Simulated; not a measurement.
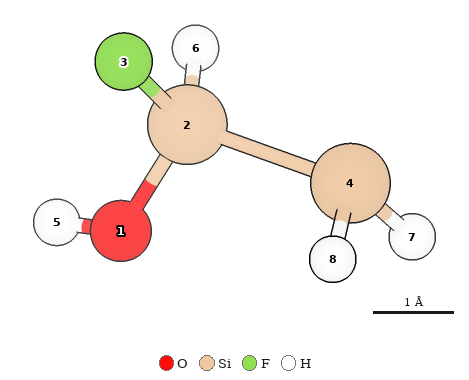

Figure 1. The input geometry (ball-and-stick view, seen at a tilt; atoms are numbered from 1 in the order of the input). Bond lengths as drawn: F–Si 1.60 Å, H–O 0.96 Å, H–Si 1.49 Å, O–Si 1.64 Å and Si–Si 2.34 Å.

## Si₂H₄OF: geometry relaxation

System: Si₂H₄OF, multiplicity 2.
Method: B3LYP/def2-SVP, UKS.

Figures and captions count atoms from 1; the log counts them from 0 in places.

### Input
```yaml
crystal:
  periodic: [false, false, false]
  atoms:
    - {symbol: O, position_ang: [-0.392500, -0.610800, 1.768100]}
    - {symbol: Si, position_ang: [-0.831500, -0.160600, 0.257700]}
    - {symbol: F, position_ang: [-1.775600, 1.133800, 0.319400]}
    - {symbol: Si, position_ang: [1.135000, 0.371100, -0.891700]}
    - {symbol: H, position_ang: [-1.050500, -1.005600, 2.343000]}
    - {symbol: H, position_ang: [-1.664600, -1.215400, -0.380600]}
    - {symbol: H, position_ang: [1.981700, -0.845200, -1.013900]}
    - {symbol: H, position_ang: [1.887800, 1.425600, -0.163800]}
basis:
  gaussian: {orbitals: def2-SVP}
magnetization: {spin_polarized: true, initial_magnetization: 1}
hamiltonian: {xc: {name: B3LYP}}
relax: {}
```

Command:
```bash
dft run in.yaml --threads 1 --pin off --max-ram 3480MiB --events-out events.jsonl --progress --plain --runs-dir runs
```

### Log
```
The last accepted step is kept in runs//last_step.txt (removed where the run ends without a failure and the disk answers)
Functional definition: B3LYP
  name "B3LYP"
  parameter a0 = 0.2
  parameter ax = 0.72
  parameter ac = 0.81
  exchange = (1 - a0 - ax)*slater_x + ax*b88_x + a0*exact_x
  correlation = (1 - ac)*vwn_rpa_c + ac*lyp_c
838 factors; integrals over basis functions are off by at most 4.4e-4 eV
mean field evaluation 1: about -20572.4386 eV, gradient 4.0e1 eV
mean field evaluation 2: about -20560.5822 eV, gradient 6.9e1 eV
mean field evaluation 4: about -20577.7359 eV, gradient 3.9e0 eV
mean field evaluation 8: about -20577.7871 eV, gradient 2.5e-2 eV
mean field evaluation 16: about -20577.7872 eV, gradient 8.4e-6 eV
mean field -20577.78715049 eV, -756.2197296556 hartree, gradient 8.4e-6 eV, S^2 0.752220; 0 other end points of the search recorded, 0 dependent functions left out
the calculation of the forces begins
reference -20577.78739357 eV, -756.2197385883 hartree; 25, 24 occupied and 59, 60 virtual orbitals, 838 factors
relax step   1: F+E_penalty+E_count = -20577.78715049 eV  Δ(F+E_penalty+E_count) = +0.000e0 eV  max|allowed force component| = 8.725e-1 eV/Å  Δτ_max = 0.0000 Å  (28 SCF iters, accepted)
these checks for a lower state are left out or cut short: starts, cluster_reference, orbital_swaps, neighbouring_geometries, increment
838 factors; integrals over basis functions are off by at most 4.5e-4 eV
mean field -20577.81990486 eV, -756.2209333564 hartree, gradient 4.5e-5 eV, S^2 0.752428; 0 other end points of the search recorded, 0 dependent functions left out
the calculation of the forces begins
reference -20577.82014862 eV, -756.2209423143 hartree; 25, 24 occupied and 59, 60 virtual orbitals, 838 factors
relax step   2: F+E_penalty+E_count = -20577.81990486 eV  Δ(F+E_penalty+E_count) = -3.275e-2 eV  max|allowed force component| = 4.509e-1 eV/Å  Δτ_max = 0.0725 Å  (26 SCF iters, accepted)
these checks for a lower state are left out or cut short: starts, cluster_reference, orbital_swaps, neighbouring_geometries, increment
838 factors; integrals over basis functions are off by at most 4.5e-4 eV
mean field -20577.83122650 eV, -756.2213494190 hartree, gradient 8.1e-5 eV, S^2 0.752448; 0 other end points of the search recorded, 0 dependent functions left out
the calculation of the forces begins
reference -20577.83147016 eV, -756.2213583732 hartree; 25, 24 occupied and 59, 60 virtual orbitals, 838 factors
relax step   3: F+E_penalty+E_count = -20577.83122650 eV  Δ(F+E_penalty+E_count) = -1.132e-2 eV  max|allowed force component| = 1.255e-1 eV/Å  Δτ_max = 0.0689 Å  (27 SCF iters, accepted)
these checks for a lower state are left out or cut short: starts, cluster_reference, orbital_swaps, neighbouring_geometries, increment
838 factors; integrals over basis functions are off by at most 4.5e-4 eV
mean field evaluation 32: about -20577.8327 eV, gradient 1.3e-5 eV
mean field -20577.83269347 eV, -756.2214033289 hartree, gradient 1.3e-5 eV, S^2 0.752465; 0 other end points of the search recorded, 0 dependent functions left out
the calculation of the forces begins
reference -20577.83293679 eV, -756.2214122709 hartree; 25, 24 occupied and 59, 60 virtual orbitals, 838 factors
relax step   4: F+E_penalty+E_count = -20577.83269347 eV  Δ(F+E_penalty+E_count) = -1.467e-3 eV  max|allowed force component| = 4.691e-2 eV/Å  Δτ_max = 0.0069 Å  (25 SCF iters, accepted)
these checks for a lower state are left out or cut short: starts, cluster_reference, orbital_swaps, neighbouring_geometries, increment
838 factors; integrals over basis functions are off by at most 4.5e-4 eV
mean field -20577.83310654 eV, -756.2214185092 hartree, gradient 2.0e-5 eV, S^2 0.752478; 0 other end points of the search recorded, 0 dependent functions left out
the calculation of the forces begins
reference -20577.83334970 eV, -756.2214274450 hartree; 25, 24 occupied and 59, 60 virtual orbitals, 838 factors
relax step   5: F+E_penalty+E_count = -20577.83310654 eV  Δ(F+E_penalty+E_count) = -4.131e-4 eV  max|allowed force component| = 2.545e-2 eV/Å  Δτ_max = 0.0080 Å  (25 SCF iters, accepted)
these checks for a lower state are left out or cut short: starts, cluster_reference, orbital_swaps, neighbouring_geometries, increment
838 factors; integrals over basis functions are off by at most 4.5e-4 eV
mean field -20577.83324050 eV, -756.2214234322 hartree, gradient 1.5e-5 eV, S^2 0.752484; 0 other end points of the search recorded, 0 dependent functions left out
the calculation of the forces begins
reference -20577.83348362 eV, -756.2214323667 hartree; 25, 24 occupied and 59, 60 virtual orbitals, 838 factors
relax step   6: F+E_penalty+E_count = -20577.83324050 eV  Δ(F+E_penalty+E_count) = -1.340e-4 eV  max|allowed force component| = 2.649e-2 eV/Å  Δτ_max = 0.0076 Å  (25 SCF iters, accepted)
these checks for a lower state are left out or cut short: starts, cluster_reference, orbital_swaps, neighbouring_geometries, increment
838 factors; integrals over basis functions are off by at most 4.5e-4 eV
mean field -20577.83336871 eV, -756.2214281438 hartree, gradient 3.5e-5 eV, S^2 0.752487; 0 other end points of the search recorded, 0 dependent functions left out
the calculation of the forces begins
reference -20577.83361186 eV, -756.2214370794 hartree; 25, 24 occupied and 59, 60 virtual orbitals, 838 factors
relax step   7: F+E_penalty+E_count = -20577.83336871 eV  Δ(F+E_penalty+E_count) = -1.282e-4 eV  max|allowed force component| = 1.170e-2 eV/Å  Δτ_max = 0.0128 Å  (26 SCF iters, accepted)
these checks for a lower state are left out or cut short: starts, cluster_reference, orbital_swaps, neighbouring_geometries, increment
838 factors; integrals over basis functions are off by at most 4.5e-4 eV
mean field -20577.83340683 eV, -756.2214295446 hartree, gradient 2.3e-5 eV, S^2 0.752481; 0 other end points of the search recorded, 0 dependent functions left out
the calculation of the forces begins
reference -20577.83365000 eV, -756.2214384809 hartree; 25, 24 occupied and 59, 60 virtual orbitals, 838 factors
relax step   8: F+E_penalty+E_count = -20577.83340683 eV  Δ(F+E_penalty+E_count) = -3.812e-5 eV  max|allowed force component| = 4.875e-3 eV/Å  Δτ_max = 0.0053 Å  (24 SCF iters, accepted)
838 factors; integrals over basis functions are off by at most 4.5e-4 eV
mean field evaluation 64: about -20577.8281 eV, gradient 1.0e-1 eV
```

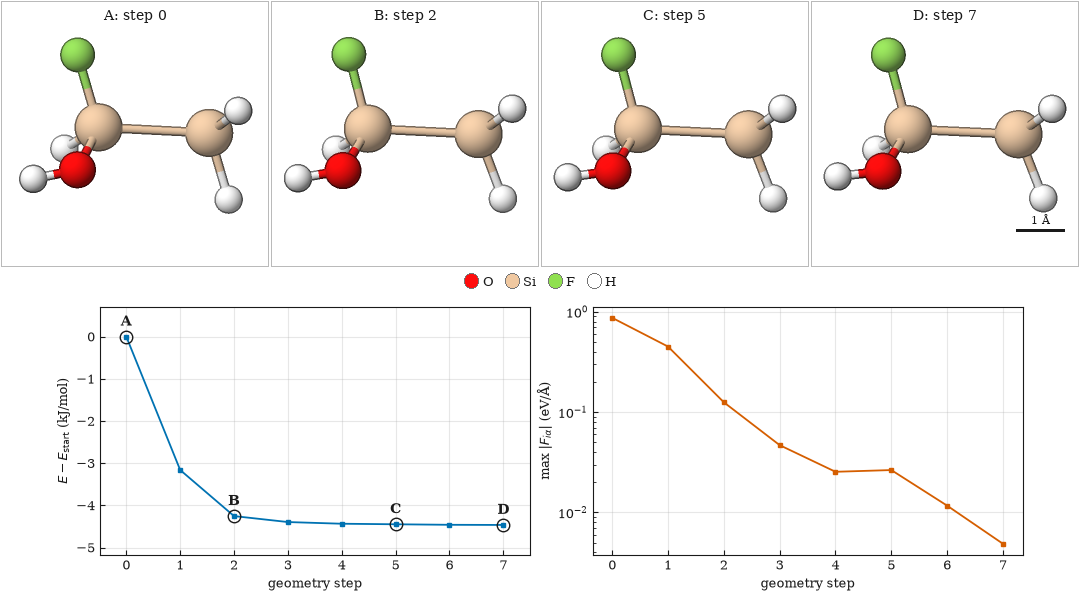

Figure 2. Frames of the relaxation (ball-and-stick view, seen at a tilt) above the curves, on which the letters mark them (the first geometry is step 0 here and step 1 in the log).

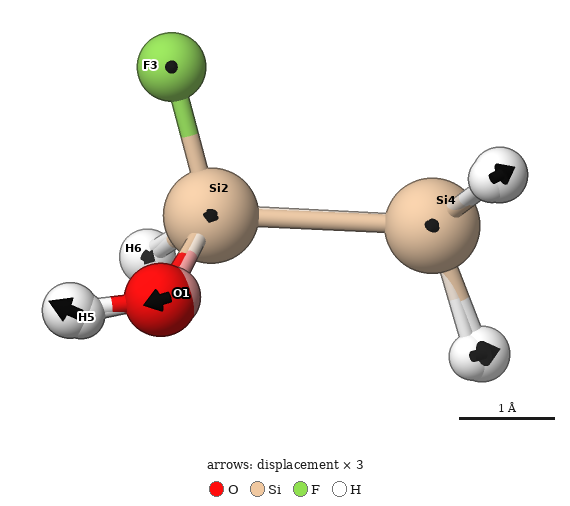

Figure 3. Start (faint) and end (solid) with the displacements as black arrows, magnified 3 times (ball-and-stick view, seen at a tilt). The two geometries are laid on each other by the best rigid fit. Over 7 geometry steps the energy falls by 4.46 kJ/mol. Largest force component: 0.87 eV/Å at the start, 0.0049 eV/Å at the end. The largest moves after the best rigid fit, 0.13 Å, are those of H5 and H7. By element the largest moves are H 0.13 Å, O 0.10 Å, Si 0.05 Å, F 0.03 Å. Among the contacts that change: Si2–F3 1.603 → 1.633 Å, O1–Si2 1.636 → 1.659 Å, O1–H5 0.959 → 0.966 Å, Si2–Si4 2.339 → 2.335 Å. Among the angles that change: Si2–Si4–H7 109.5° → 113.8°, Si2–Si4–H8 110.3° → 114.5°, O1–Si2–Si4 106.9° → 109.7°. (Atoms are counted from 1 in the order of the input.)

```
mean field -20577.83340683 eV, -756.2214295446 hartree, gradient 2.3e-5 eV, S^2 0.752481; 1 other end points of the search recorded, 0 dependent functions left out
the calculation of the forces begins
reference -20577.83365000 eV, -756.2214384809 hartree; 25, 24 occupied and 59, 60 virtual orbitals, 838 factors
Total energy: -20577.83365000 eV, -756.2214384809 hartree
Atom 0 at    -0.450628    -0.654636     1.840778 Å, force     0.001766     0.000943     0.000483 eV/Å
Atom 1 at    -0.816770    -0.189445     0.291182 Å, force    -0.002873    -0.004875     0.000964 eV/Å
Atom 2 at    -1.752185     1.147980     0.337659 Å, force    -0.001343     0.001131    -0.000684 eV/Å
Atom 3 at     1.145488     0.353955    -0.850872 Å, force     0.002109     0.001302     0.001413 eV/Å
Atom 4 at    -1.165508    -0.989426     2.397864 Å, force    -0.000083     0.000559    -0.000576 eV/Å
Atom 5 at    -1.624721    -1.229314    -0.406881 Å, force    -0.000189     0.000830    -0.000325 eV/Å
Atom 6 at     2.028289    -0.819084    -1.126333 Å, force    -0.000647     0.000157    -0.000924 eV/Å
Atom 7 at     1.925836     1.472871    -0.245197 Å, force     0.001260    -0.000046    -0.000351 eV/Å
Dipole moment:    -0.081135    -0.288891     0.073439 e Å
```

### Trajectory as extended XYZ (Å, eV, eV/Å), 8 frames, from step=1 to step=8
```
8
Properties=species:S:1:pos:R:3:forces:R:3 step=1 energy=-20577.78715
O    -0.3925   -0.6108    1.7681    0.4068  -0.0505   0.5012
Si   -0.8315   -0.1606    0.2577    0.3101  -0.5924  -0.7384
F    -1.7756    1.1338    0.3194   -0.5835   0.8725   0.0616
Si    1.1350    0.3711   -0.8917   -0.1707  -0.0752   0.1410
H    -1.0505   -1.0056    2.3430   -0.2269  -0.1469   0.2479
H    -1.6646   -1.2154   -0.3806    0.0035  -0.0695  -0.0781
H     1.9817   -0.8452   -1.0139    0.1397  -0.1033  -0.1217
H     1.8878    1.4256   -0.1638    0.1210   0.1653  -0.0136
8
Properties=species:S:1:pos:R:3:forces:R:3 step=2 energy=-20577.81991
O    -0.4190   -0.6203    1.7944    0.0952  -0.0804   0.3487
Si   -0.8469   -0.1677    0.2704    0.3371  -0.3780  -0.3910
F    -1.7853    1.1464    0.3252   -0.2993   0.4509   0.0175
Si    1.1418    0.3539   -0.8561    0.0051   0.0046   0.0133
H    -1.0851   -1.0121    2.3708   -0.0660  -0.0285   0.0729
H    -1.6663   -1.2239   -0.3912    0.0180   0.0196  -0.0250
H     2.0273   -0.8346   -1.0693   -0.0527   0.0218  -0.0094
H     1.9234    1.4513   -0.2059   -0.0373  -0.0099  -0.0269
8
Properties=species:S:1:pos:R:3:forces:R:3 step=3 energy=-20577.83123
O    -0.4538   -0.6414    1.8422   -0.0451  -0.0109   0.0419
Si   -0.8241   -0.1804    0.2924    0.1008  -0.1255  -0.0662
F    -1.7531    1.1576    0.3189   -0.0640   0.0806   0.0377
Si    1.1452    0.3554   -0.8556    0.0531  -0.0216   0.0697
H    -1.1467   -1.0218    2.4002    0.0385   0.0481  -0.0751
H    -1.6323   -1.2259   -0.4014    0.0156   0.0212   0.0234
H     2.0282   -0.8294   -1.1154   -0.0549   0.0929   0.0190
H     1.9263    1.4788   -0.2431   -0.0439  -0.0848  -0.0505
8
Properties=species:S:1:pos:R:3:forces:R:3 step=4 energy=-20577.83269
O    -0.4535   -0.6433    1.8406    0.0005   0.0033   0.0215
Si   -0.8223   -0.1818    0.2910    0.0164  -0.0469  -0.0180
F    -1.7551    1.1568    0.3233   -0.0101   0.0148   0.0214
Si    1.1443    0.3546   -0.8526    0.0303  -0.0059   0.0235
H    -1.1491   -1.0178    2.3973    0.0020   0.0241  -0.0384
H    -1.6317   -1.2263   -0.4002    0.0099   0.0094   0.0023
H     2.0286   -0.8234   -1.1136   -0.0249   0.0244   0.0026
H     1.9286    1.4742   -0.2477   -0.0242  -0.0231  -0.0149
8
Properties=species:S:1:pos:R:3:forces:R:3 step=5 energy=-20577.83311
O    -0.4525   -0.6456    1.8401    0.0255   0.0028   0.0133
Si   -0.8197   -0.1842    0.2905   -0.0174   0.0070  -0.0060
F    -1.7527    1.1557    0.3282    0.0092  -0.0180   0.0084
Si    1.1448    0.3531   -0.8501   -0.0063   0.0027  -0.0037
H    -1.1529   -1.0109    2.3958   -0.0202   0.0063  -0.0088
H    -1.6284   -1.2267   -0.4026   -0.0012  -0.0001  -0.0029
H     2.0266   -0.8225   -1.1154    0.0060  -0.0064  -0.0029
H     1.9246    1.4740   -0.2484    0.0044   0.0056   0.0027
8
Properties=species:S:1:pos:R:3:forces:R:3 step=6 energy=-20577.83324
O    -0.4533   -0.6481    1.8412    0.0265  -0.0015   0.0090
Si   -0.8182   -0.1861    0.2911   -0.0220   0.0117   0.0034
F    -1.7515    1.1535    0.3320    0.0084  -0.0139   0.0008
Si    1.1453    0.3527   -0.8497   -0.0076   0.0035  -0.0078
H    -1.1584   -1.0055    2.3962   -0.0174   0.0038  -0.0045
H    -1.6272   -1.2271   -0.4036   -0.0007  -0.0024  -0.0042
H     2.0281   -0.8209   -1.1189    0.0068  -0.0098  -0.0024
H     1.9249    1.4745   -0.2500    0.0059   0.0085   0.0058
8
Properties=species:S:1:pos:R:3:forces:R:3 step=7 energy=-20577.83337
O    -0.4523   -0.6527    1.8418    0.0044  -0.0112   0.0086
Si   -0.8170   -0.1894    0.2916   -0.0026   0.0117   0.0012
F    -1.7497    1.1501    0.3377   -0.0033  -0.0040  -0.0056
Si    1.1454    0.3528   -0.8500   -0.0028   0.0018  -0.0054
H    -1.1651   -0.9947    2.3971    0.0000   0.0037  -0.0033
H    -1.6253   -1.2285   -0.4069   -0.0025  -0.0007   0.0016
H     2.0292   -0.8194   -1.1239    0.0033  -0.0049  -0.0011
H     1.9246    1.4747   -0.2493    0.0035   0.0036   0.0039
8
Properties=species:S:1:pos:R:3:forces:R:3 step=8 energy=-20577.83341
O    -0.4506   -0.6546    1.8408    0.0018   0.0009   0.0005
Si   -0.8168   -0.1894    0.2912   -0.0029  -0.0049   0.0010
F    -1.7522    1.1480    0.3377   -0.0013   0.0011  -0.0007
Si    1.1455    0.3540   -0.8509    0.0021   0.0013   0.0014
H    -1.1655   -0.9894    2.3979   -0.0001   0.0006  -0.0006
H    -1.6247   -1.2293   -0.4069   -0.0002   0.0008  -0.0003
H     2.0283   -0.8191   -1.1263   -0.0006   0.0002  -0.0009
H     1.9258    1.4729   -0.2452    0.0013   0.0000  -0.0004
```

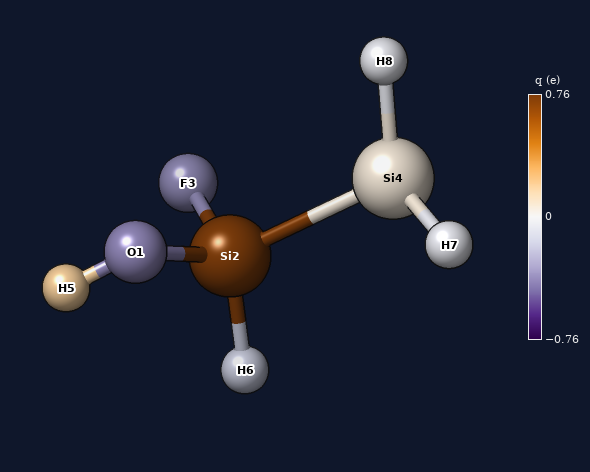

Figure 4. Mulliken charges, as the colour of each atom (ball-and-stick view, seen at a tilt; atoms are numbered from 1 in the order of the input). By element: O −0.39, Si +0.06 to +0.73, F −0.35 and H −0.14 to +0.19 e.

### Summary

| quantity | value |
| --- | --- |
| outcome | converged |
| total energy | −756.221438 hartree |
| basis functions | 84 |
| largest force | 0.006 eV/Å |
| ⟨S²⟩ | 0.752 |
| SCF solution under orbital rotations | stable |
| dipole moment | 1.48 D |
| hardware | 1 thread of Arm Neoverse V1, 24 GiB of memory available, shared host |
| wall time | 40 s |
| peak memory | 0.22 GiB |
